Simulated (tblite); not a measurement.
Frequency calculation, with input and output: C$_{8}$H$_{8}$AlF

The run: frequency calculation of C$_{8}$H$_{8}$AlF, SMILES C=[C]([AlH][F])c1ccccc1. Method and program: GFN2-xTB harmonic vibrations, gas phase (tblite 0.8.0).

It belongs to a series of runs on one base structure; here: H on C replaced by Ph.

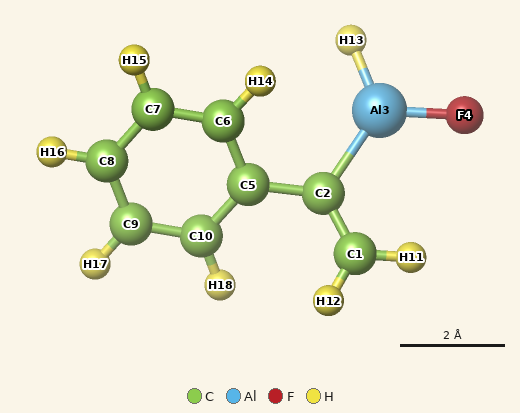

Fig. 1: The structure as given in the input (ball-and-stick view, seen at a tilt; atoms are numbered from 1 in the order of the input). Sticks mark near contacts. Bond lengths as drawn: Al–C 1.99 Å, Al–F 1.65 Å, Al–H 1.53 Å, C–C 1.34 to 1.47 Å and C–H 1.08 to 1.09 Å.

## The input
```
{"job": {"kind": "ir", "xc": "GFN2-xTB", "basis": "xTB"}, "charge": 0, "multiplicity": 1}
C     -2.063513     0.431979    -1.528061
C     -1.477873     0.201258    -0.346988
Al    -2.599122     0.144402     1.295034
F     -4.215960     0.456371     1.207981
C     -0.033812     0.006468    -0.187590
C      0.556456     0.440175     0.997600
C      1.913604     0.294900     1.209968
C      2.699734    -0.312982     0.243731
C      2.121539    -0.768722    -0.930205
C      0.765975    -0.609187    -1.148884
H     -3.134919     0.573705    -1.592242
H     -1.519023     0.517857    -2.459457
H     -2.113659    -0.263047     2.686666
H     -0.079474     0.911474     1.743354
H      2.360280     0.646489     2.128612
H      3.759600    -0.437698     0.409051
H      2.732690    -1.251585    -1.679109
H      0.318719    -0.975539    -2.061118
```

The first line tells a small driver script what to run in tblite; the rest is the geometry in Å.

Run as:
```bash
OMP_NUM_THREADS=1 python <driver script> task.json out
```

## Output
```
mode    cm-1     km/mol
  1      44.0      0.60
  2      53.0      1.21
  3      87.8      1.45
  4     144.4      5.53
  5     157.6      4.85
  6     221.7      3.17
  7     281.7      4.16
  8     355.8     16.32
  9     373.7      4.15
 10     423.7     22.51
 11     466.4      6.71
 12     507.4     64.58
 13     587.9      0.54
 14     614.4     22.80
 15     641.3    112.75
 16     653.0     17.17
 17     703.7     25.29
 18     774.4     15.02
 19     786.3    140.81
 20     820.5    135.44
 21     868.3      2.84
 22     892.7      1.36
 23     903.6     25.36
 24     924.4      0.62
 25     930.4      0.11
 26     977.1      0.49
 27    1066.5      0.62
 28    1080.7      0.27
 29    1118.8      0.34
 30    1178.6      1.02
 31    1185.6      0.86
 32    1235.2      2.45
 33    1273.7      0.58
 34    1319.4      0.89
 35    1396.3      0.28
 36    1428.8      0.90
 37    1464.7      0.51
 38    1576.5      0.24
 39    1591.4      2.38
 40    1611.8      0.65
 41    1855.6    323.71
 42    2980.1     60.00
 43    3030.0     19.19
 44    3047.8     40.99
 45    3072.6      4.25
 46    3077.8     22.23
 47    3085.9     71.07
 48    3092.9     51.87
```

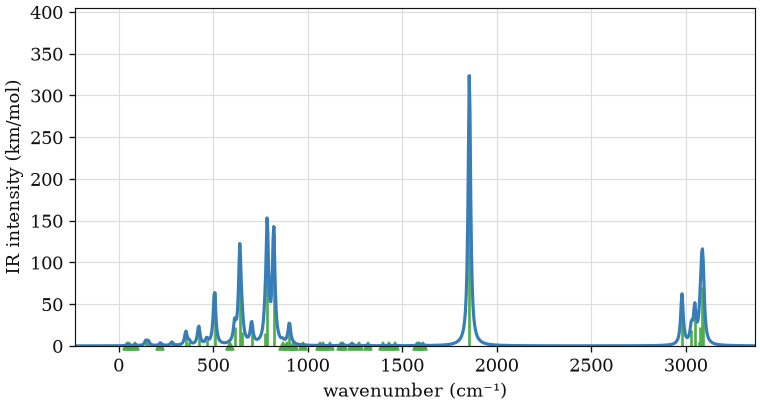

Fig. 2: Harmonic infrared spectrum, unscaled: sticks (degenerate modes added up, dark ones marked on the axis) with a Lorentzian envelope of 16 cm⁻¹ full width, scaled to the tallest stick. 48 modes from 44 to 3093 cm⁻¹, none imaginary. The strongest line is at 1856 cm⁻¹ (324 km/mol).

## Key numbers

| quantity | value |
| --- | --- |
| outcome | converged |
| total energy | −736.0545 eV |
| zero-point energy | 80.0070 kcal/mol |
| hardware | 1 CPU thread, shared host |
| wall time | 2.4 s |
| peak memory | 0.18 GiB |

Hardware used: one thread of Intel Xeon at 2.5 GHz. The machine was shared with other jobs.
